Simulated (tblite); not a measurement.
# Molecular dynamics, with input and output: C4H7NSi

- system: C4H7NSi, SMILES N#CC1([SiH3])CC1
- method: GFN2-xTB Langevin dynamics, gas phase (tblite 0.8.0)

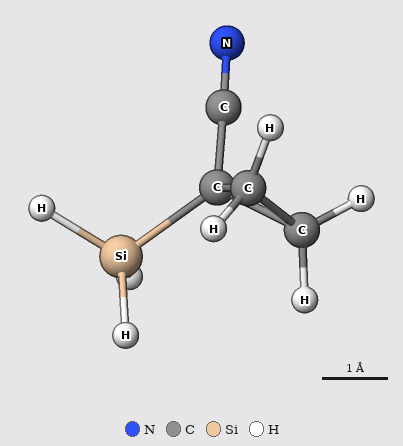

Figure 1. The starting structure (ball-and-stick view, seen at a tilt). Bond lengths as drawn: C–C 1.41 to 1.51 Å, C–H 1.08 Å, C–N 1.15 Å, C–Si 1.90 Å and H–Si 1.46 Å.

Input file:
```
{"job": {"kind": "md", "xc": "GFN2-xTB", "basis": "xTB", "temperature": 300, "steps": 2000, "every": 50}, "charge": 0, "multiplicity": 1}
N     -0.152441     2.268903     1.792099
C     -0.119030     1.367047     1.085086
C     -0.043507     0.258952     0.208524
Si     1.708221    -0.137583    -0.409220
C     -1.234146     0.044277    -0.701216
C     -1.029820    -0.861745     0.459957
H      2.213537     1.023101    -1.139592
H      2.541280    -0.457203     0.747825
H      1.576241    -1.296003    -1.295635
H     -2.038878     0.764363    -0.656747
H     -1.039652    -0.332992    -1.694396
H     -0.693177    -1.871674     0.277134
H     -1.693017    -0.768957     1.308453
```

The first line tells a small driver script what to run in tblite; the rest is the geometry in Å.

Machine: 1 CPU thread, shared host.

Run as:
```bash
OMP_NUM_THREADS=1 python <driver script> task.json out
```

What the program printed:
```
t/fs     T/K      E/eV
    0.0   250.0   -455.00378
   25.0   208.0   -454.80563
   50.0   191.5   -454.54818
   75.0   270.8   -454.47679
  100.0   262.1   -454.55354
  125.0   395.3   -454.67073
  150.0   328.7   -454.34629
  175.0   323.4   -454.55878
  200.0   417.5   -454.64050
  225.0   286.9   -454.35490
  250.0   307.2   -454.19005
  275.0   364.1   -454.39622
  300.0   355.8   -454.50183
  325.0   271.5   -454.50570
  350.0   368.0   -454.64383
  375.0   366.5   -454.45581
  400.0   408.8   -454.28940
  425.0   292.9   -454.25314
  450.0   340.9   -454.27185
  475.0   461.3   -454.45388
  500.0   441.6   -454.57412
  525.0   338.3   -454.47006
  550.0   461.7   -454.64585
  575.0   258.7   -454.48126
  600.0   191.0   -454.45657
  625.0   356.6   -454.64003
  650.0   357.5   -454.40688
  675.0   349.9   -454.36163
  700.0   432.0   -454.11666
  725.0   651.2   -454.38710
  750.0   377.2   -453.88969
  775.0   558.3   -454.34473
  800.0   500.1   -454.46816
  825.0   386.3   -454.29979
  850.0   275.7   -454.47016
  875.0   286.2   -454.35089
  900.0   369.8   -454.50467
  925.0   452.1   -454.45828
  950.0   297.0   -454.24198
  975.0   379.9   -454.38255
 1000.0   456.3   -454.41117
```

Trajectory as extended XYZ (Å, eV, eV/Å), 16 of the 41 frames kept, from step=0 to step=40:
```
13
Properties=species:S:1:pos:R:3:forces:R:3 step=0 time_fs=0.0 energy=-455.00378 temperature=250.0
N    -0.1524    2.2689    1.7921    0.0014  -0.0030  -0.0007
C    -0.1190    1.3670    1.0851    0.0000   0.0053   0.0032
C    -0.0435    0.2590    0.2085    0.0000   0.0010   0.0028
Si    1.7082   -0.1376   -0.4092    0.0011   0.0010  -0.0051
C    -1.2341    0.0443   -0.7012   -0.0007  -0.0021  -0.0013
C    -1.0298   -0.8617    0.4600    0.0014   0.0005  -0.0003
H     2.2135    1.0231   -1.1396   -0.0025  -0.0029   0.0042
H     2.5413   -0.4572    0.7478    0.0028   0.0003   0.0015
H     1.5762   -1.2960   -1.2956   -0.0037   0.0014   0.0028
H    -2.0389    0.7644   -0.6567   -0.0004   0.0013  -0.0020
H    -1.0397   -0.3330   -1.6944   -0.0025  -0.0017  -0.0030
H    -0.6932   -1.8717    0.2771    0.0005  -0.0006   0.0004
H    -1.6930   -0.7690    1.3085    0.0028  -0.0003  -0.0025
13
Properties=species:S:1:pos:R:3:forces:R:3 step=3 time_fs=75.0 energy=-454.47679 temperature=270.8
N    -0.1551    2.1912    1.8431    0.0223  -0.4722  -0.2077
C    -0.0998    1.2966    1.1243    0.1020   0.3774  -0.1091
C    -0.0313    0.2521    0.1422   -0.5722   1.1767   1.5759
Si    1.6871   -0.0981   -0.4375    1.5912   0.2789   0.6567
C    -1.2732    0.1247   -0.6667   -0.3456  -1.0942  -0.3763
C    -0.9666   -0.8643    0.4343   -1.2730  -1.4461  -0.7357
H     2.4778    1.1207   -0.2137   -0.3008   0.3399  -0.7080
H     2.5307   -0.8300    0.5008   -0.2574  -0.6299   0.3724
H     1.6599   -0.9390   -1.5911   -0.1255  -0.0959  -0.7691
H    -2.1616    0.7171   -0.6107   -0.0083   0.6914   0.6239
H    -1.1849   -0.1985   -1.6858    0.3744  -0.3269  -0.3827
H    -0.7281   -1.9003    0.1246    0.1978   0.7418   0.1454
H    -1.6727   -0.9109    1.2712    0.5951   0.4590  -0.0858
13
Properties=species:S:1:pos:R:3:forces:R:3 step=5 time_fs=125.0 energy=-454.67073 temperature=395.3
N    -0.0029    1.9993    2.1128   -0.3498  -0.2901  -0.1971
C    -0.1308    1.2238    1.2756    0.8243  -0.3181  -0.8012
C    -0.0372    0.2706    0.1882   -1.0778  -0.2310   0.7633
Si    1.6603   -0.0738   -0.5130    1.2575  -0.4280   0.4350
C    -1.1980    0.2534   -0.7816   -1.2379   0.8153   1.6869
C    -1.1145   -0.8373    0.2866    0.6493   1.7018  -1.0316
H     2.4257    1.1786   -0.3644   -0.1809  -0.1480  -0.3058
H     2.3853   -1.0493    0.3668   -0.3565   0.2329  -0.3084
H     1.5684   -0.6772   -1.8626   -0.0828   0.2891   0.2983
H    -1.9021    1.1405   -0.5793    0.7100  -1.6409  -0.6720
H    -1.0551   -0.0403   -1.8109    0.0150   0.2266   0.1436
H    -0.8631   -1.8255   -0.0115    0.2847  -0.4685  -0.3634
H    -1.7428   -0.8305    1.1449   -0.4551   0.2589   0.3523
13
Properties=species:S:1:pos:R:3:forces:R:3 step=8 time_fs=200.0 energy=-454.64050 temperature=417.5
N    -0.1081    1.9105    2.1457    0.0321  -0.4729  -0.5162
C    -0.0754    1.1705    1.2626    0.1343   0.9857   1.3878
C    -0.0214    0.3187    0.1644    0.1872  -1.5294  -0.4524
Si    1.7019   -0.1099   -0.4976    0.0967  -0.7681  -0.3044
C    -1.2557    0.4037   -0.6656   -0.0547  -0.3853  -0.8853
C    -1.0911   -0.8182    0.1667    0.3142   2.0580  -0.1761
H     2.7515    0.8465   -0.2907    0.1199   0.7348  -0.0185
H     2.3267   -1.2682    0.2061   -0.5441   0.0776  -0.2389
H     1.4087   -0.3252   -1.9347    0.1944  -0.0675   0.2848
H    -1.9124    1.1491   -0.3373   -1.1163   0.8763   0.4707
H    -1.3082    0.3154   -1.7381    0.5784  -0.0799  -0.2153
H    -0.9280   -1.7046   -0.3720    0.4148  -0.9271  -0.1635
H    -1.7284   -0.8286    1.0079   -0.3568  -0.5020   0.8273
13
Properties=species:S:1:pos:R:3:forces:R:3 step=11 time_fs=275.0 energy=-454.39622 temperature=364.1
N    -0.2217    1.7560    2.2814    0.1887  -0.4066  -0.8804
C    -0.1119    1.1781    1.2874   -0.2384   0.4641   0.6638
C    -0.0066    0.3795    0.1225   -0.6107  -0.2726   0.3823
Si    1.7246   -0.1930   -0.3579   -0.7154   1.1763  -0.2262
C    -1.0832    0.4860   -0.9439    1.0995   0.2459  -0.3409
C    -1.1481   -0.6303    0.0139    0.8550  -0.9279  -0.2168
H     2.4432    0.9604    0.1554    0.6175  -0.2914   0.0436
H     1.6729   -1.5793   -0.1078    0.5467  -1.2206   0.7847
H     1.5907   -0.2459   -1.7868    0.3446   0.2694  -0.8588
H    -1.7583    1.2558   -0.7657   -1.3004   1.2209   0.2654
H    -0.7549    0.5381   -1.9925   -0.1717  -0.9006   0.5999
H    -0.8733   -1.6617   -0.2390   -0.1320   0.5107  -0.2129
H    -1.8536   -0.6048    0.8202   -0.4835   0.1326  -0.0037
13
Properties=species:S:1:pos:R:3:forces:R:3 step=13 time_fs=325.0 energy=-454.50570 temperature=271.5
N     0.0402    1.6514    2.2655   -0.3756  -0.2690  -0.6434
C    -0.1183    1.1357    1.2471    0.5741   0.4185   0.2598
C    -0.0606    0.4102    0.0138   -1.3482   0.6884   1.3355
Si    1.6872   -0.1896   -0.2625    0.3331  -1.1274  -0.7873
C    -1.1876    0.6154   -0.9750   -0.4444  -1.5088   0.9403
C    -1.1608   -0.6087   -0.0358   -1.7755   0.7640  -0.3072
H     2.6379    0.7988    0.2260    0.0480  -0.1138   0.1137
H     1.6786   -1.5939    0.3944    0.2492   1.1138  -0.4924
H     1.7554   -0.2570   -1.7638    0.1332  -0.1429   0.5721
H    -2.0390    1.2797   -0.7902    0.7761   0.0681  -0.0006
H    -1.0305    0.3780   -2.0099    0.2923   0.2428  -0.2019
H    -0.9957   -1.5778   -0.4198    0.5416  -0.7078  -0.6553
H    -2.0093   -0.6998    0.6817    0.9961   0.5740  -0.1332
13
Properties=species:S:1:pos:R:3:forces:R:3 step=16 time_fs=400.0 energy=-454.28940 temperature=408.8
N     0.0569    1.7889    2.2120   -0.1364   0.6676   1.3289
C    -0.1231    1.0108    1.4025    0.5321  -0.9178  -2.2303
C    -0.0366    0.2688    0.1654   -2.2031   0.4162   0.4481
Si    1.6650   -0.3085   -0.2927    0.0421  -0.5395  -0.5698
C    -1.0206    0.8043   -0.8901   -0.7153   1.3419   0.8235
C    -1.2996   -0.4879   -0.2620   -0.4617   0.0762   1.9281
H     2.2201    1.1102   -0.3740    0.3978  -1.1616   0.0437
H     1.8944   -1.5645    0.5534    0.3036   1.0559  -0.1840
H     1.3991   -1.0080   -1.5997    0.3909   0.5221   0.2375
H    -1.6863    1.6182   -0.5341    0.5449  -0.3449  -0.1859
H    -0.7959    0.9737   -1.9281    0.4122  -0.4994  -0.0516
H    -1.1854   -1.3894   -0.8004    0.1428  -0.6613  -0.4022
H    -2.0901   -0.5404    0.5467    0.7501   0.0446  -1.1859
13
Properties=species:S:1:pos:R:3:forces:R:3 step=19 time_fs=475.0 energy=-454.45388 temperature=461.3
N     0.0740    1.4805    2.4330   -0.0635  -0.3843  -0.8980
C     0.0057    1.0543    1.3632    0.0365   0.5030  -0.0065
C    -0.0480    0.4851    0.0449    1.8810  -1.5187   1.0787
Si    1.5688   -0.5513   -0.2790   -0.2392  -0.3280  -0.1264
C    -0.9003    1.0558   -1.0258    0.5689   1.7849  -0.4939
C    -1.3931   -0.1076   -0.2755   -1.9631   0.1977   1.6713
H     2.4835   -0.0531   -1.3448   -0.5278  -0.0261   0.1918
H     2.4167   -0.5779    0.9348   -0.3733  -0.0582  -0.2094
H     0.9618   -1.8832   -0.6503    0.4794   0.5316   0.1373
H    -1.0916    2.1123   -0.7779   -1.0201  -0.6143  -0.1933
H    -0.5893    1.0042   -2.0617    0.1073  -0.4511   0.0701
H    -1.6101   -1.1221   -0.6332    0.5973   0.7369  -0.3005
H    -2.1361    0.1542    0.5353    0.5166  -0.3735  -0.9211
13
Properties=species:S:1:pos:R:3:forces:R:3 step=21 time_fs=525.0 energy=-454.47006 temperature=338.3
N     0.3272    1.4240    2.4133    0.4093   1.0754   2.4923
C     0.0420    1.0374    1.3925   -0.1242  -0.8099  -1.7279
C    -0.0697    0.4507    0.1289   -0.2220   0.4227  -0.5297
Si    1.4328   -0.6850   -0.2834    0.2040   0.3585  -1.4049
C    -0.7810    1.2716   -0.9672    0.7039  -1.6303  -0.2245
C    -1.4539    0.0958   -0.3337    2.2751  -1.3432  -3.0768
H     1.3637   -0.7388   -1.8468    0.0831  -0.0049   1.2202
H     2.8260   -0.2874    0.1017   -0.7852   0.0543  -0.0742
H     1.1175   -1.9733    0.2901   -0.0704  -0.3024   0.1447
H    -1.2692    2.1962   -0.7738    0.4234   0.6918  -0.0428
H    -0.3294    1.0335   -1.9487   -0.5790   0.8184   0.5132
H    -1.5580   -0.7612   -1.0194    0.1897   0.0987   0.5469
H    -2.2849    0.2340    0.2075   -2.5079   0.5710   2.1635
13
Properties=species:S:1:pos:R:3:forces:R:3 step=24 time_fs=600.0 energy=-454.45657 temperature=191.0
N     0.3103    1.4013    2.4993   -0.2516   0.2440   0.4400
C     0.0279    1.0087    1.4639    0.7890  -0.9694  -1.8471
C    -0.0556    0.4165    0.1269   -0.4028   1.2447   0.4423
Si    1.4000   -0.8043   -0.3711   -0.1307   0.5744  -0.4312
C    -0.6246    1.3755   -0.9675   -0.4067  -2.4310   1.1964
C    -1.5124    0.3101   -0.3175    1.4625   0.2321  -0.9471
H     1.0610   -1.4730   -1.7180    0.1154   0.4751   0.9931
H     2.7404   -0.0355   -0.6128   -1.2175  -0.6197   0.3493
H     1.3357   -1.7245    0.7809    0.2784   0.0387  -0.3171
H    -0.8148    2.4211   -0.8156    0.1595  -0.0581  -0.0070
H    -0.2998    0.9775   -1.9050    0.1898   0.7665  -0.6534
H    -1.8606   -0.5430   -0.8884    0.2671   0.1096  -0.0790
H    -2.2210    0.6403    0.3793   -0.8525   0.3932   0.8609
13
Properties=species:S:1:pos:R:3:forces:R:3 step=27 time_fs=675.0 energy=-454.36163 temperature=349.9
N     0.1999    1.2119    2.5704   -0.2496   0.0712  -0.9657
C     0.0799    1.0430    1.4343    0.5645   0.1272   0.7055
C     0.0508    0.6096    0.0888    0.1135   0.1022  -0.3937
Si    1.2660   -0.8579   -0.2630    0.6187   0.0400  -0.0860
C    -0.5218    1.4112   -1.0988    0.9842   1.1730  -1.3628
C    -1.3208    0.3926   -0.4612   -2.5686  -0.7014   0.8794
H     0.5209   -1.8305   -1.2229    0.7525   0.9308   0.5114
H     2.7106   -0.2829   -0.5416   -1.4381  -0.4948  -0.0760
H     1.4284   -1.6008    0.9979   -0.0890   0.0763  -0.1421
H    -0.9259    2.4667   -1.0741    0.9503  -1.1901   0.3499
H    -0.0470    1.1793   -2.0945   -0.4639   0.2940   1.1323
H    -1.5660   -0.5629   -0.9217    0.0021   0.2852  -0.0103
H    -2.1747    0.8107    0.1471    0.8235  -0.7137  -0.5418
13
Properties=species:S:1:pos:R:3:forces:R:3 step=29 time_fs=725.0 energy=-454.38710 temperature=651.2
N     0.4262    1.3523    2.3932    0.2131   0.5137   1.4299
C     0.0336    0.9895    1.3900   -0.3609  -0.1879  -1.1856
C    -0.1543    0.4867    0.0951    0.7591  -0.8132  -1.7616
Si    1.1809   -0.9976   -0.0569   -1.1647   1.1276   2.1713
C    -0.2811    1.5024   -1.0678   -0.5772   0.8325   2.0551
C    -1.4055    0.5931   -0.7415   -0.9822   1.4819   1.1292
H     1.1327   -1.8290   -1.1669   -0.2510  -0.8160  -1.6759
H     2.5023   -0.4185    0.0840    0.1269   0.1511   0.0440
H     0.7621   -1.8541    1.1006    0.2856   0.3134  -0.3486
H    -0.3342    2.5474   -0.7564   -0.1072  -0.1993   0.0152
H     0.2136    1.4173   -1.9826    0.8201  -0.5164  -0.9970
H    -1.6022   -0.0741   -1.5027   -0.0658  -1.8811  -1.1424
H    -2.4076    0.9568   -0.3874    1.3041  -0.0064   0.2663
13
Properties=species:S:1:pos:R:3:forces:R:3 step=32 time_fs=800.0 energy=-454.46816 temperature=500.1
N     0.3291    1.5373    2.4943   -0.3704  -0.3868  -0.7764
C     0.1148    1.0894    1.4535    0.5144  -0.0477  -0.6880
C     0.0214    0.5115    0.1251   -0.1793   0.8655   0.0589
Si    0.9062   -1.1928   -0.1379   -1.7820  -0.1578   0.9635
C     0.0585    1.4323   -1.1334   -0.1873  -2.2581   0.7109
C    -1.2416    0.8321   -0.6802    2.3911  -1.5974  -1.0633
H     1.4690   -1.1351   -1.4605    0.2193  -0.1663  -0.3095
H     1.7438   -1.4967    0.9921    0.5723   0.1363   0.1583
H    -0.2162   -2.2001    0.1122    0.5547   0.4750  -0.5103
H     0.2948    2.4470   -1.1331   -0.1748   1.4655   0.6123
H     0.5901    0.9721   -1.9409   -0.0098  -0.3454  -0.5007
H    -1.7724    0.0470   -1.2110    0.4857  -0.0010  -0.1546
H    -1.8768    1.5137   -0.2988   -2.0339   2.0181   1.4989
13
Properties=species:S:1:pos:R:3:forces:R:3 step=35 time_fs=875.0 energy=-454.35089 temperature=286.2
N     0.2531    1.5974    2.3655   -0.4054  -0.6643  -1.0505
C     0.1282    1.0588    1.3475    1.1031   0.9769   2.5574
C     0.1332    0.4806    0.0892   -0.4298  -0.0585  -0.3789
Si    0.8119   -1.2792   -0.1258    0.0545   0.4027   0.2871
C     0.1130    1.5360   -1.0057   -0.6830   2.2276   1.9891
C    -1.1400    0.8801   -0.6120   -0.9898  -2.8648  -1.5999
H     1.5462   -1.2063   -1.3630   -0.0933  -0.2182  -0.7299
H     1.9049   -1.3327    0.8147    0.1651  -0.2470   0.5535
H    -0.2431   -2.2883    0.0658    0.2108   0.2238  -0.1382
H     0.0156    2.6139   -0.5901    0.9671  -1.5320  -0.8987
H     0.7663    1.3936   -1.8186   -0.0906  -0.1298  -0.9472
H    -1.6272    0.0355   -1.1868    0.6363   1.0946   0.1940
H    -1.8681    1.3590   -0.0111   -0.4450   0.7888   0.1621
13
Properties=species:S:1:pos:R:3:forces:R:3 step=37 time_fs=925.0 energy=-454.45828 temperature=452.1
N     0.3380    1.6629    2.2628   -0.1605   0.1403   0.6816
C     0.1051    1.0577    1.3233    0.8188  -0.3497  -0.9404
C    -0.0047    0.4310    0.0313    0.2855  -0.0800   1.2135
Si    0.9293   -1.2969   -0.0368   -0.5447   0.7717  -0.2449
C     0.0744    1.4698   -1.0638   -2.0197  -2.0964   0.0533
C    -1.2929    0.9534   -0.5416    0.0066   1.3174  -0.4969
H     1.5082   -1.3535   -1.4138   -0.2335  -0.0932   0.4669
H     2.0339   -1.2327    0.9642   -0.5164  -0.1229  -0.3389
H    -0.1709   -2.2784    0.1883    0.5318   0.1826  -0.0246
H     0.3995    2.4518   -0.9167    0.3288   0.9840   0.2331
H     0.2404    0.9966   -2.0169    0.5543   0.3789  -0.2760
H    -1.8748    0.3813   -1.2797    0.2177   0.2526   0.7075
H    -1.8840    1.6826    0.1142    0.7313  -1.2854  -1.0341
13
Properties=species:S:1:pos:R:3:forces:R:3 step=40 time_fs=1000.0 energy=-454.41117 temperature=456.3
N     0.4525    1.6000    2.4281    0.0269   0.6766   0.8883
C     0.2222    1.2396    1.3695    0.3218  -0.4344   0.7567
C     0.1099    0.5760    0.1749   -0.6241  -0.9310  -1.5999
Si    0.8146   -1.2010   -0.1447   -0.0575  -0.1808  -0.1513
C    -0.0338    1.4039   -1.0735    0.4669  -0.6396  -1.4049
C    -1.2008    0.6469   -0.6132   -1.7510   0.6697   1.2865
H     1.1964   -1.3068   -1.6315   -0.2542   0.1373   1.0341
H     1.9278   -1.6359    0.7200   -0.2300   0.2723  -0.2004
H    -0.4060   -2.0203    0.1254    0.4972   0.0576  -0.1066
H    -0.1699    2.4853   -0.9991    0.6498  -0.4322  -0.2825
H     0.5270    0.9054   -1.9070   -0.5769   1.3718   0.4314
H    -1.6464   -0.2341   -1.0190    0.5117  -0.5488  -0.6743
H    -2.0800    1.2079   -0.2090    1.0194  -0.0187   0.0229
```

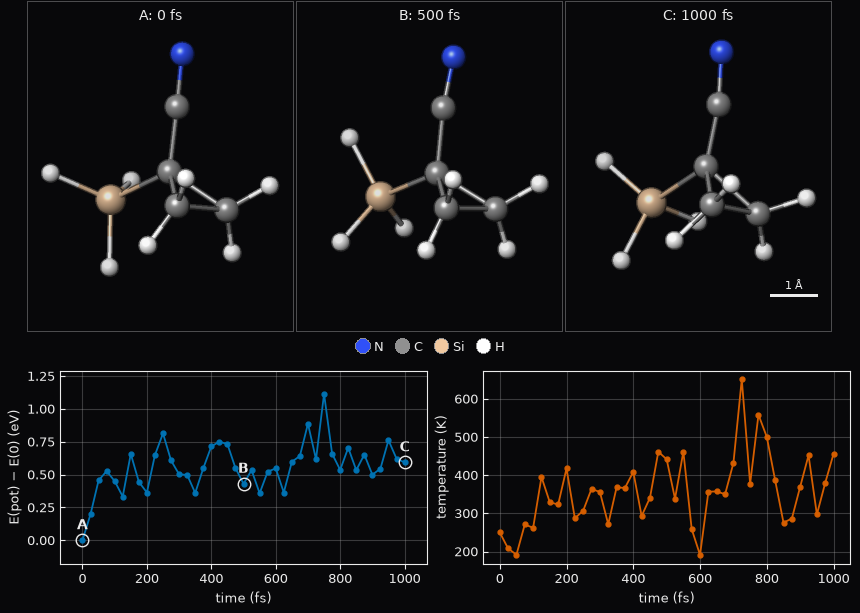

Figure 2. Frames of the molecular dynamics (ball-and-stick, seen at a tilt) above the curves, on which the letters mark them. The trajectory kept here has 41 frames over 1000 fs. The temperature starts at 250 K, ranges from 191 to 651 K and averages 389 K over the second half. The potential energy ends 0.593 eV above its first value. After an unweighted best fit of the last frame on the first, the root-mean-square displacement is 0.85 Å, and H7 has moved furthest (1.75 Å).

Results in brief:

| quantity | value |
| --- | --- |
| outcome | finished |
| mean temperature over the second half | 389 K |
| trajectory | 41 frames kept, 1000 fs |
| wall time | 38 s |
| peak memory | 0.18 GiB |
